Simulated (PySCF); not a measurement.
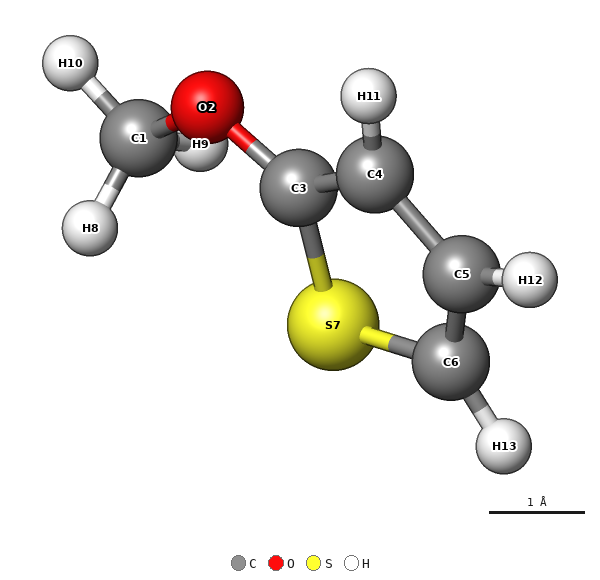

**Figure 1.** The structure as given in the input (ball-and-stick view, seen at a tilt; atoms are numbered from 1 in the order of the input).

# NMR shielding calculation, with input and output: C₅H₆OS

The run: NMR shielding calculation of C₅H₆OS (2-methoxythiophene). Method and program: GIAO PBE0/pcSseg-1 NMR shielding, non-relativistic, gas phase (PySCF 2.14.0).

The geometry comes from this level: GFN2-xTB. Figures and captions count atoms from 1; the log counts them from 0 in places.

**The program's output**
```
coarse grid: 11864 points
cycle   1  E = -666.9059958398  dE =  1.317e+00  |g| = 5.424e-01  |ddm| = 3.521e+00
cycle   2  E = -666.8423138936  dE =  6.368e-02  |g| = 7.663e-01  |ddm| = 1.056e+00
cycle   3  E = -666.9660567127  dE = -1.237e-01  |g| = 7.853e-02  |ddm| = 7.016e-01
cycle   4  E = -666.9675026845  dE = -1.446e-03  |g| = 3.319e-02  |ddm| = 1.228e-01
cycle   5  E = -666.9677448138  dE = -2.421e-04  |g| = 1.282e-02  |ddm| = 4.106e-02
cycle   6  E = -666.9677774029  dE = -3.259e-05  |g| = 3.615e-03  |ddm| = 1.252e-02
cycle   7  E = -666.9677801109  dE = -2.708e-06  |g| = 1.040e-03  |ddm| = 3.760e-03
final grid: 111232 points
cycle   8  E = -667.0223671508  dE = -1.586e-05  |g| = 1.264e-02  |ddm| = 2.859e-02
cycle   9  E = -667.0223198867  dE =  4.726e-05  |g| = 1.951e-02  |ddm| = 2.406e-02
cycle  10  E = -667.0223992299  dE = -7.934e-05  |g| = 2.206e-03  |ddm| = 1.664e-02
cycle  11  E = -667.0224004453  dE = -1.215e-06  |g| = 3.608e-04  |ddm| = 2.298e-03
cycle  12  E = -667.0224004734  dE = -2.817e-08  |g| = 1.499e-04  |ddm| = 4.728e-04
cycle  13  E = -667.0224004787  dE = -5.258e-09  |g| = 4.075e-05  |ddm| = 1.500e-04
cycle  14  E = -667.0224004790  dE = -3.529e-10  |g| = 1.714e-05  |ddm| = 4.625e-05
```

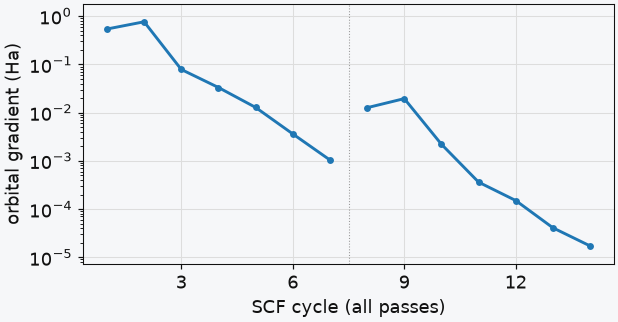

**Figure 2.** Convergence of the self-consistent field: orbital gradient against the SCF cycle. The dotted line marks the change from a coarse to the final integration grid. The first 7 cycles use a coarse grid, the final grid takes over at cycle 8, and the field converges after 14 cycles in all.

```
converged SCF energy = -667.0224004790

GIAO shielding tensors (ppm)
atom      isotropic    diamagn.    paramagn.     s11        s22        s33       span
  0 C      126.549     245.996    -119.447     96.299    101.092    182.256     85.957
  1 O      230.952     395.341    -164.389    110.721    284.563    297.573    186.852
  2 C       11.306     258.628    -247.322    -48.643     17.360     65.202    113.845
  3 C       79.044     251.247    -172.204     17.138     69.218    150.775    133.637
  4 C       56.157     252.797    -196.640    -30.222     43.781    154.912    185.134
  5 C       70.863     261.017    -190.153    -14.079     83.318    143.351    157.431
  6 S      332.102    1057.793    -725.691    211.347    353.503    431.457    220.110
  7 H       27.952      29.325      -1.373     24.456     25.975     33.424      8.968
  8 H       27.955      29.204      -1.249     24.458     25.981     33.426      8.968
  9 H       27.419      27.631      -0.212     22.939     25.698     33.620     10.681
 10 H       25.280      31.231      -5.951     21.558     25.274     29.009      7.450
 11 H       24.705      29.990      -5.285     21.747     24.498     27.870      6.123
 12 H       25.388      31.147      -5.760     21.932     25.371     28.860      6.928
```

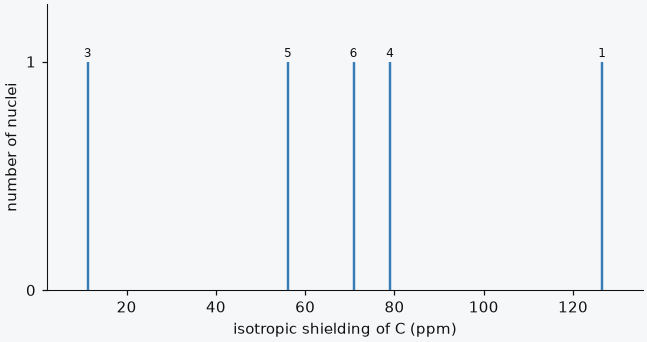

**Figure 3.** Isotropic shieldings of the carbon nuclei in this fixed geometry, labelled by atom number; shielding grows to the right, so chemical shift grows to the left. The least shielded is C3 (11.3 ppm), the most shielded C1 (126.5 ppm).

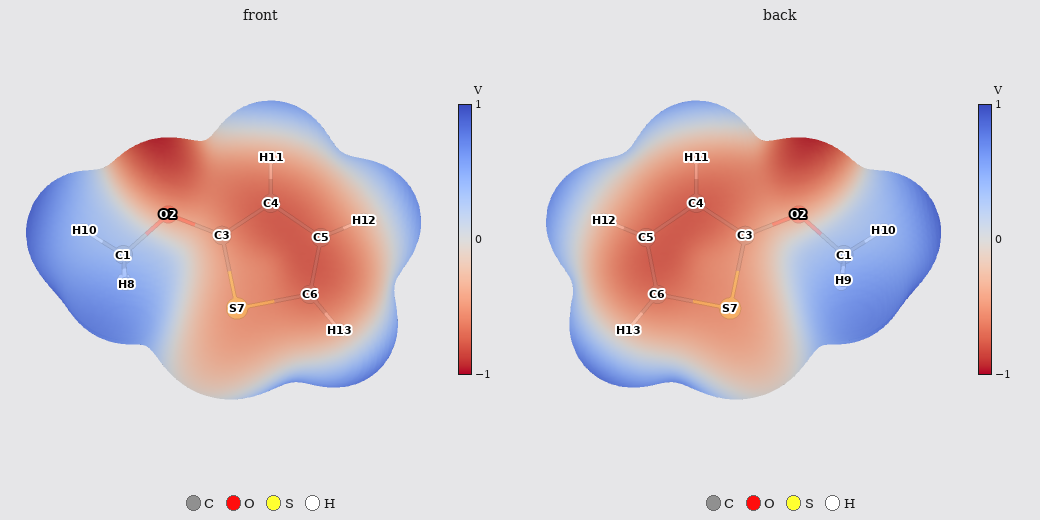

**Figure 4.** The electrostatic potential painted on the density surface at 0.001 e/bohr³, seen face on and from behind; the colour scale runs from red (negative) to blue (positive). A positive charge is drawn to the negative regions and a negative charge to the positive ones. Its dipole moment is 1.12 D.

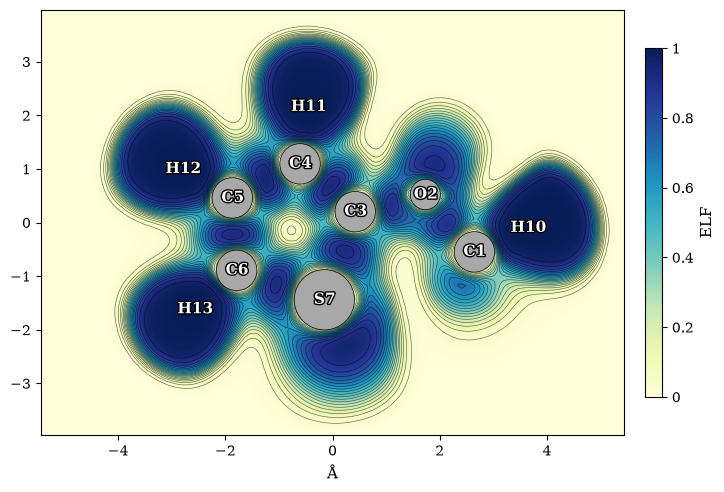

**Figure 5.** Electron localisation function on the plane of atoms C3, C4 and H11. Grey discs, where drawn, cover atomic cores. Atoms in the plane: C, O, S and H. C–C (1.35 Å): the ELF peaks at about 0.95 between the atoms; a double or triple bond. C–S (1.73 Å): the ELF peaks at about 0.90 between the atoms (localised, shared-pair bonding). C–O (1.41 Å): the ELF peaks at about 0.90 between the atoms (a shared but strongly polarised pair).

This output came from the following input.

**Input**
```
{"job": {"kind": "nmr", "xc": "PBE0", "basis": "pcSseg-1", "pop": false}, "charge": 0, "multiplicity": 1}
C     -2.396343    -0.403213     0.089429
O     -1.477988     0.409399    -0.601154
C     -0.175029     0.225473    -0.321467
C      0.857501     0.912690    -0.884289
C      2.114776     0.497800    -0.388821
C      2.028067    -0.488402     0.533846
S      0.391828    -0.949380     0.832513
H     -2.328344    -0.243706     1.170869
H     -2.220515    -1.463271    -0.122120
H     -3.384017    -0.115122    -0.264676
H      0.715137     1.681416    -1.619789
H      3.046551     0.923984    -0.714605
H      2.810822    -0.985721     1.069432
```

The first line tells a small driver script what to run in PySCF; the rest is the geometry in Å.

Launch command:
```bash
OMP_NUM_THREADS=1 python <driver script> task.json out
```

**Summary**

- outcome: converged
- total energy: −667.022400 hartree
- HOMO: −6.07 eV
- LUMO: 0.04 eV
- dipole moment: 1.12 D
- isotropic shielding, C: 11.3 to 126.5 ppm
- isotropic shielding, O: 231.0 ppm
- isotropic shielding, S: 332.1 ppm
- isotropic shielding, H: 24.7 to 28.0 ppm
- hardware: 1 CPU thread, shared host
- wall time: 17 s
- peak memory: 0.72 GiB

Hardware used: one thread of Intel Xeon 6975P-C. The machine was shared with other jobs.
